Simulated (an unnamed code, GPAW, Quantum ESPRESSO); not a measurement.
## Photoemission of a BP sheet with a substitutional Fe in every 18 sites

What would XPS and angle-resolved spectra of a BP sheet with a substitutional Fe in every 18 sites look like?

Calculated with the unnamed code, Quantum ESPRESSO 7.5 and GPAW 26.7.0; DFT, PBE, plane-wave PAW, default files, scalar-relativistic, in the first sound run; inputs show where later runs differ.

## (1) The starting structure

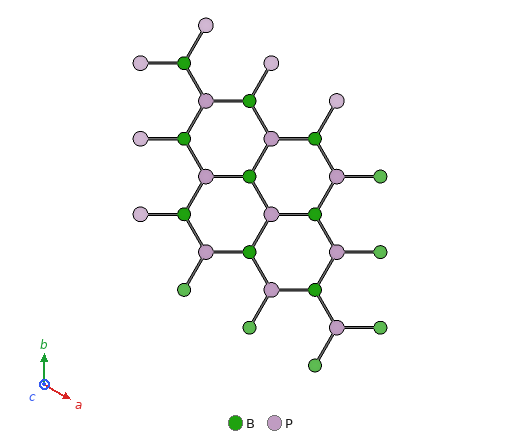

The cell as given, from above (boron green, phosphorus pink). 3×3×1 cells are drawn. Some periodic images of atoms are drawn too.

The cell holds 2 atoms: 1 B and 1 P. Its edges and angles: a = 3.210 Å, b = 3.210 Å, c = 16.000 Å, α = 90.0°, β = 90.0°, γ = 120.0°. It derives from BP. Vacuum lies along c.

## (2) The plain sheet

The plain sheet, as typed and not relaxed, is the reference.

input.yaml

```yaml
crystal:
  lattice:
    - [3.21, 0.0, 0.0]
    - [-1.605, 2.7799415461, 0.0]
    - [0.0, 0.0, 16.0]
  atoms:
    - { symbol: B, position: [0.3333333333, 0.6666666667, 0.5] }
    - { symbol: P, position: [0.6666666667, 0.3333333333, 0.5] }
kpoints:
  mp_grid: { grid: [24, 24, 1] }
  band_path:
    path:
      - [0.3333333333333, 0.3333333333333, 0.0]
      - [0.0, 0.0, 0.0]
      - [0.5, 0.0, 0.0]
      - [0.3333333333333, 0.3333333333333, 0.0]
    npoints: 20
scf:
  occupations: { method: fermi_dirac, width: 0.03 }
  n_extra_bands: 8
hamiltonian:
  xc: pbe
  pseudopotentials: { kind: paw }
output:
  forces: true
  write_potential: true
  volumetric_format: []
  efg: { contact_densities: true }
  dos:
    projected: true
    de: 0.05
    e_range: [-30, 12]
    method: { smearing: { sigma: 0.1, scheme: gaussian } }
  fatbands: true
```

Run with:

```sh
$ dft run input.yaml --threads 8 --pin off --max-ram 22528MiB --backend cpu --events-out ev --progress --plain --runs-dir out
```

Numbers of over 12 decimals in the logs are rounded to 6 here.

Log:

```text
scf.n_extra_bands = 8 over 4 filled bands (N_el = 8.0): the run solves 12 bands
Engine: dft, aarch64-unknown-linux-gnu
Pseudopotentials: kind: paw
Pseudopotential: B, paw, valence charge 3, recommended cutoff 420 eV (normal), B.paw
Pseudopotential: P, paw, valence charge 5, recommended cutoff 420 eV (normal), P.paw
Functional definition: PBE
  parameter kappa = 0.804
  parameter beta = 0.066725
  exchange = pbe_x(kappa = kappa, mu = beta*pi^2/3)
  correlation = pbe_c(beta = beta)
Crystal: 2 atoms, lattice volume = 142.778 Å³
Basis set: ecut = 420 eV, 2825 PW (Γ), exchange–correlation on 48×48×216 points (8 copies of the dense FFT grid, shifted against one another)
Bands: 12, of which v1, the nominal top of the filled ones, is band 4 counted from 1 (3 counted from 0)
Symmetry: 12 space group operations
Space group: P-6m2 (ITA 187), of the structure as read, at distance tolerance 5.2e-5 Å
k-points: 61 of 576 (time reversal used)
Non-local potential: B, projectors of the file, l = 0: 2, l = 1: 2, l = 2: 1
Non-local potential: P, projectors of the file, l = 0: 2, l = 1: 2, l = 2: 2
PAW form: soft (Blöchl's): semilocal exchange-correlation on the pseudo side does not see the compensation charge
PAW one-centre angular grid: B, 110 points (default); XC on 64 Gauss nodes
PAW one-centre angular grid: P, 110 points (default); XC on 64 Gauss nodes
Initial density: superposition of atomic densities (neutral atoms: chi_scale 0, normalization atom), corrected by the library's trained network
Initial wavefunctions: pseudopotential atomic-orbital guess
Functional: x = pbe(κ = 0.804, μ = 0.219515), c = pbe(β = 0.066725)
SCF iter   1: F=—  HF=-911.681709 eV  |F-HF|=—  |Δ(HF+E_count)|=         —  Δρ=1.05e-3  dr2=1.72e-3  ethr=1.77e-3  ⟨swp⟩=6.9  Hψ=6341  notcnv=0  defer=2
preconditioner: auto → none  [insulator: Δε(μ)=0.860 eV  Ē_g=12.981 eV  σ=0.030 eV  W_gap=1.00  n_scr=8 (ndim 8)  ℏωp=8.8 eV  f_vac=0.700  D(μ)=0.00/eV (n_scr^D=0)  ε∞_Penn≈1.5]
SCF iter   2: F=—  HF=-911.683383 eV  |F-HF|=—  |Δ(HF+E_count)|=   1.67e-3  Δρ=3.94e-4  dr2=1.92e-4  ethr=2.14e-5  ⟨swp⟩=2.9  Hψ=1903  notcnv=0  defer=142
SCF iter   3: F=—  HF=-911.683738 eV  |F-HF|=—  |Δ(HF+E_count)|=   3.55e-4  Δρ=1.49e-4  dr2=2.32e-5  ethr=2.40e-6  ⟨swp⟩=2.7  Hψ=1142  notcnv=0  defer=142
SCF iter   4: F=—  HF=-911.683799 eV  |F-HF|=—  |Δ(HF+E_count)|=   6.09e-5  Δρ=2.14e-5  dr2=6.48e-7  ethr=2.90e-7  ⟨swp⟩=2.4  Hψ=1137  notcnv=0  defer=142
SCF iter   5: F=—  HF=-911.683800 eV  |F-HF|=—  |Δ(HF+E_count)|=   1.83e-6  Δρ=7.55e-6  dr2=1.11e-7  ethr=8.09e-9  ⟨swp⟩=2.1  Hψ=1122  notcnv=0  defer=142
iter 6 met the thresholds in force, and the SCF goes on: an eigenvalue changes by 17.37 meV, over its tolerance of 10.00 meV (output.eigenvalues, Limitations)
SCF iter   6: F=-911.683800 eV  HF=-911.683800 eV  |F-HF|=1.61e-8  |Δ(HF+E_count)|=   2.78e-8  Δρ=1.12e-6  dr2=1.28e-9  ethr=1.25e-9  ⟨swp⟩=16.2  Hψ=5622  notcnv=0
SCF iter   7: F=-911.683800 eV  HF=-911.683800 eV  |F-HF|=1.17e-9  |Δ(HF+E_count)|=   1.53e-8  Δρ=2.27e-7  dr2=5.60e-11  ethr=1.60e-11  ⟨swp⟩=8.8  Hψ=4226  notcnv=0
SCF 1 converged in 7 iterations: F = -911.683800 eV  dr2 = 5.60e-11
  greatest PAW one-centre occupation: 0.776 electrons in one spin orbital (limit 2), on the P atom at site 1 (counted from 0), in its partial waves of l = 0
NSCF: frozen V_eff on 61 k-points
SCF converged after 7 iterations
an eigenvalue changed by more than its tolerance at an iteration that met the thresholds in force, so the SCF went on 1 time: the last check found none over its tolerance
Free energy (F): -911.683800 eV
Harris-Foulkes:  -911.683800 eV  (|F-HF|=1.17e-9)
Internal energy: -911.683800 eV  (E = F + TS)
E sigma→0 (E₀):  -911.683800 eV
Fermi energy:    -2.359826 eV
--- Per-component energies (eV) ---
  E_band       = -70.634890
  E_kinetic    = 118.567937
  E_local      = -1423.469499  (includes V_loc(G=0)·N_el)
  E_nonlocal   = 45.958320
  E_hartree    = 648.295116
  E_xc         = -93.038092
  E_vxc        = -97.955262  (∫ρ·V_xc dr)
  E_paw        = -648.096214  (= ΣΔE_a)
  E_vpaw       = -10.326618  (= ΣTr[D̂ρ^β])
  E_aug_tail   = 0.000000  (compensation charges beyond the density's cutoff)
  E_ewald      = 440.098631
  E_smearing   = -0.000000  (= −TS)
  E_closure    = -0.000000  (closes the sum)
  Σ components = -911.683800   (vs F -911.683800, Δ=0.00e0)
--- Forces (eV/Å), atoms counted from 1 ---
  atom   1  B      0.00000000    -0.00000000     0.00000000
  atom   2  P     -0.00000000    -0.00000000     0.00000000
  max |Σ_I F_I| component: 3.70e-16 eV/Å
--- PAW observables at the nuclei: V_zz in 10²¹ V/m², potentials from the cell's mean, atoms counted from 1 ---
  atom   1  B  V_zz =    +1.834110   η = 0.0000   by run symmetry: allowed
            electrostatic potential = -313.184607 V   contact ρ = 486.706447 e/Å³
  atom   2  P  V_zz =    +0.959575   η = 0.0000   by run symmetry: allowed
            electrostatic potential = -1483.175733 V   contact ρ = 16014.871622 e/Å³
--- Band table (eV; the first three rows and the last of 61) ---
  k-point 0: bands = [-16.5036, -6.9574, -4.4664, -4.4664, 0.9439, 1.8511, 1.8511, 2.1544, ... 4 higher]
  k-point 1: bands = [-16.4772, -6.9288, -4.6085, -4.5205, 0.9742, 1.7973, 1.9614, 2.1873, ... 4 higher]
  k-point 2: bands = [-16.3980, -6.8427, -5.0027, -4.6708, 1.0616, 1.6649, 2.2802, 2.2860, ... 4 higher]
  k-point 60: bands = [-13.0690, -10.7241, -9.0815, -2.8067, -1.9127, 3.5725, 4.4791, 5.6470, ... 4 higher]
```

The job ended after 3.6 s (8 threads of Arm Neoverse V1, shared host; peak memory 0.63 GiB; 26 s of CPU time).

This step gave:

```
free energy                                                         : -911.6838 eV
Fermi energy                                                        : -2.360 eV
symmetry operations                                                 : 12
gap on the k-mesh                                                   : 0.8940 eV
zero of energy                                                      : valence-band maximum
share of occupied states in no projected shell                      : 0.0114 of the occupied states in the window
gap on the path                                                     : 0.894 eV
least direct gap on the path                                        : 0.894 eV
valence top on path                                                 : 0 eV
ionisation potential, upper face                                    : 5.118 eV
upper vacuum level less the lowest empty level (Kohn–Sham affinity) : 4.224 eV
ionisation potential, lower face                                    : 5.118 eV
```

The electronic bands at the labelled points (eV, zero at the valence-band maximum; v1 is the highest filled band, c1 the lowest empty one):

| point | v4 | v3 | v2 | v1 | c1 | c2 | c3 | c4 |
| --- | --- | --- | --- | --- | --- | --- | --- | --- |
| K | -10.26 | -7.92 | -6.28 | 0.00 | 0.89 | 6.38 | 7.29 | 8.45 |
| Γ | -13.70 | -4.15 | -1.66 | -1.66 | 3.75 | 4.66 | 4.66 | 4.96 |
| M | -10.90 | -8.33 | -3.65 | -1.05 | 1.47 | 2.85 | 7.84 | 8.78 |
| K | -10.26 | -7.92 | -6.28 | 0.00 | 0.89 | 6.38 | 7.29 | 8.45 |

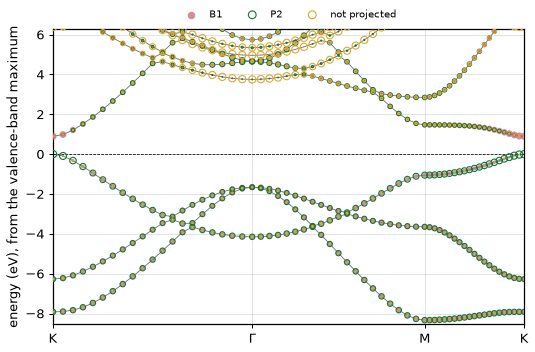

Electronic bands along the path; dots are coloured as in the legend, and their area grows with the weight.

The DOS has structure finer than the step of the table below, so its rows give means over 2 eV, whole bins alone (the curve runs from -15.4 to 7.22 eV). Peaks (eV: height): total 5.0: 1.86, 5.7: 2.38, 6.4: 2.51, 7.1: 3.15; P 3p -8.0: 0.577, -3.7: 0.856, -1.2: 0.600, -0.9: 0.627; B 2p -3.7: 0.808, -2.6: 0.514, 1.4: 0.569, 4.5: 0.564; P 3s -12.1: 0.274, -11.8: 0.302, -11.4: 0.331, -10.8: 0.523; B 2s -7.9: 0.379, 3.0: 0.214, 3.5: 0.216, 7.1: 0.188.

Table of DOS by E, zero at the valence-band maximum; means over each step; values in states/eV/cell:

| E (eV) | total | P 3p | B 2p | P 3s | B 2s |
| --- | --- | --- | --- | --- | --- |
| -14 | 0.169 | 0.00771 | 0.0133 | 0.0834 | 0.0622 |
| -12 | 0.584 | 0.0512 | 0.144 | 0.262 | 0.120 |
| -10 | 0.247 | 0.00846 | 0.0914 | 0.126 | 0.0189 |
| -8 | 0.458 | 0.232 | 0.0631 | 0.0196 | 0.136 |
| -6 | 0.480 | 0.223 | 0.158 | 0.0286 | 0.0639 |
| -4 | 1.03 | 0.504 | 0.461 | 0.0179 | 0.0359 |
| -2 | 0.841 | 0.461 | 0.363 | 0.00206 | 0.00426 |
| 0 | 0.198 | 0.138 | 0.0588 | 0 | 0 |
| 2 | 0.530 | 0.161 | 0.302 | 0.0121 | 0.0142 |
| 4 | 1.25 | 0.240 | 0.333 | 0.157 | 0.121 |
| 6 | 1.85 | 0.207 | 0.213 | 0.0787 | 0.0840 |

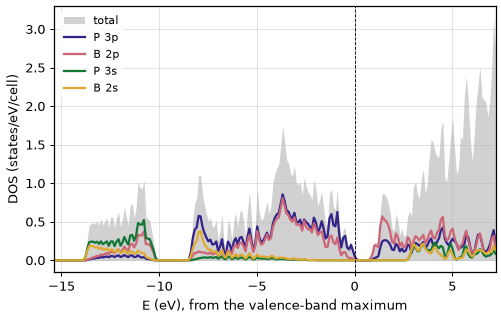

DOS, plotted against E.

This run's widths, added to any smearing of the DOS itself: Gaussian 0.15 eV, Lorentzian 0.05 eV plus 0.08 an eV of depth. The intensity by binding energy, zero at the valence-band maximum; values in % of the maximum within 13 eV:

| binding energy (eV) | 21.2 eV | 150 eV | 1486.7 eV | 5414.7 eV |
| --- | --- | --- | --- | --- |
| 0 | 6.07 | 13.0 | 8.62 | 3.39 |
| 2 | 67.5 | 68.8 | 41.4 | 15.5 |
| 4 | 81.5 | 83.7 | 54.3 | 24.3 |
| 6 | 33.7 | 45.2 | 35.1 | 20.5 |
| 8 | 29.5 | 61.0 | 45.2 | 24.8 |
| 10 | 9.67 | 19.3 | 36.0 | 35.5 |
| 12 | - | 46.3 | 83.4 | 81.6 |
| 14 | - | 16.4 | 28.8 | 27.9 |

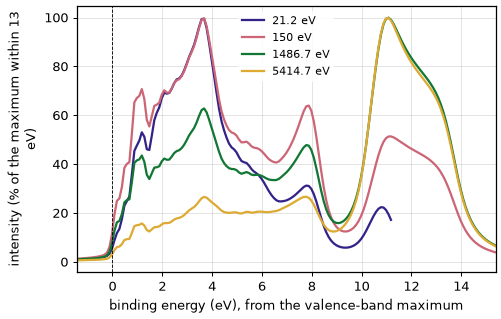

Intensity against binding energy.

From the valence-band maximum. The planar mean, electrostatic potential by z:

| z (Å) | planar mean, electrostatic potential (eV) |
| --- | --- |
| 0 | 5.12 |
| 1 | 5.12 |
| 2 | 5.12 |
| 3 | 5.12 |
| 4 | 5.12 |
| 5 | 5.11 |
| 6 | 4.93 |
| 7 | 1.48 |
| 8 | -20.4 |
| 9 | 1.48 |
| 10 | 4.93 |
| 11 | 5.11 |
| 12 | 5.12 |
| 13 | 5.12 |
| 14 | 5.12 |
| 15 | 5.12 |

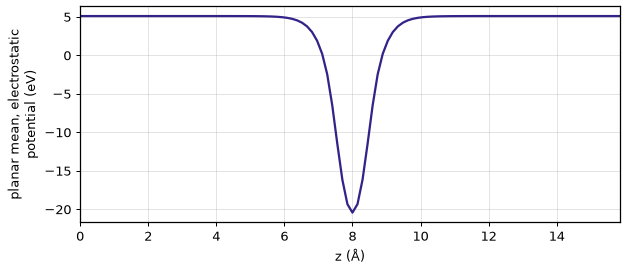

Planar mean, electrostatic potential, plotted against z.

The spectra weight each projected shell by its atomic cross section (Dirac–Hartree–Slater) and angular factor, for unpolarised light with the analyser at 45° from the beam. Broadening, on top of any smearing of the DOS itself: a Gaussian of 0.15 eV and a Lorentzian of 0.05 eV plus 0.08 times the binding energy (full widths), Fermi edge at 300 K. Each atom is damped by exp[−depth/(λ cos θ)], θ = 0° from the normal, λ from the universal curve. Curves are cut 10 eV under the photon energy, above any shell that the free atom's threshold puts out of reach, or at the lower edge of the window: 11.2 eV at 21.2 eV, 15.4 eV at 150 eV, 15.4 eV at 1486.7 eV and 15.4 eV at 5414.7 eV. Dipole terms alone, which is rough above 3 keV; no background, satellites or final-state effects.

How the area divides among the shells (%):

| shell | 21.2 eV | 150 eV | 1486.7 eV | 5414.7 eV |
| --- | --- | --- | --- | --- |
| B 2s | 7.2 | 14.3 | 8.1 | 5.5 |
| B 2p | 70.3 | 7.6 | 0.6 | 0.1 |
| P 3s | 0.6 | 18.9 | 52.3 | 75.6 |
| P 3p | 21.9 | 59.2 | 39.0 | 18.8 |

(Continued in part 2 of 6.)

[Logs are printed without paths, hosts, clocks, repeated set-up lines and the standing remarks that a program may print on its own settings, such as how far it seeks lower states.]

[Hosts, paths, dates, database ids (printed as entryN), source tags and the programs' standing remarks are cut or masked in the printed files.]

[Maps of the electrostatic potential energy from the unnamed code leave out the sawtooth potential of an applied field or a dipole correction, so their vacuum need not be flat; work functions include it.]
